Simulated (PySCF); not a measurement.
```xyz
11
charge 0, multiplicity 1
C    -1.8927   -1.5679   -0.2597
C    -0.6959   -1.0196   -0.1256
C    -0.3051    0.3818   -0.2462
N     0.8373    0.7829    0.0144
C     1.9008    0.1306    0.4707
O     2.2114   -0.1263    1.6090
H    -1.9840   -2.6675   -0.1924
H    -2.7742   -0.9745   -0.3334
H     0.1534   -1.6935    0.0918
H    -1.0245    1.0779   -0.6648
H     2.6017   -0.0581   -0.4014
```

Geometry: a frame of a GFN2-xTB molecular-dynamics simulation, not a minimum.

Describe the molecule in this file.

Formula C4H5NO. SMILES: `C=C/C=N\C=O`. It has no ring. Among its groups: alkene, imine. Coordination: 4 C trigonal planar; 1 N bent.

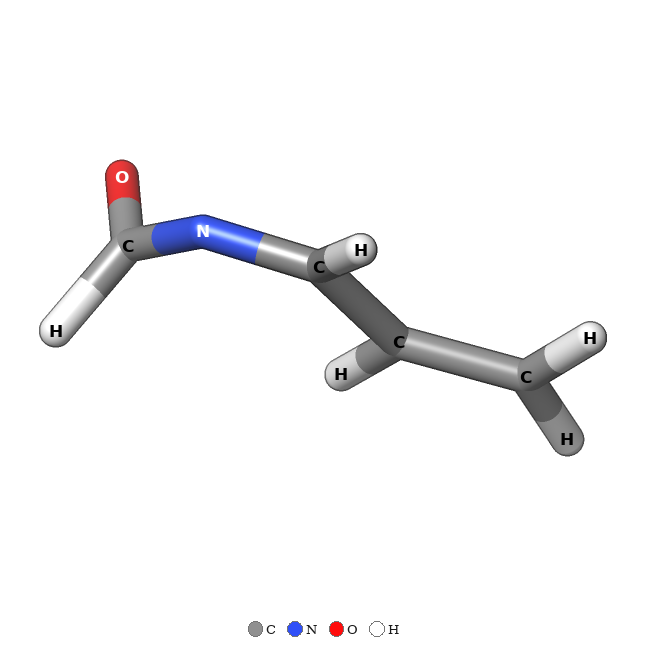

Time and hardware: the TDDFT PBE0/def2-SVPD run behind this (11 atoms in its input) took 24 s on one thread of Arm Neoverse N1, with a peak memory of 0.71 GiB. The host was shared, so the time is rough.
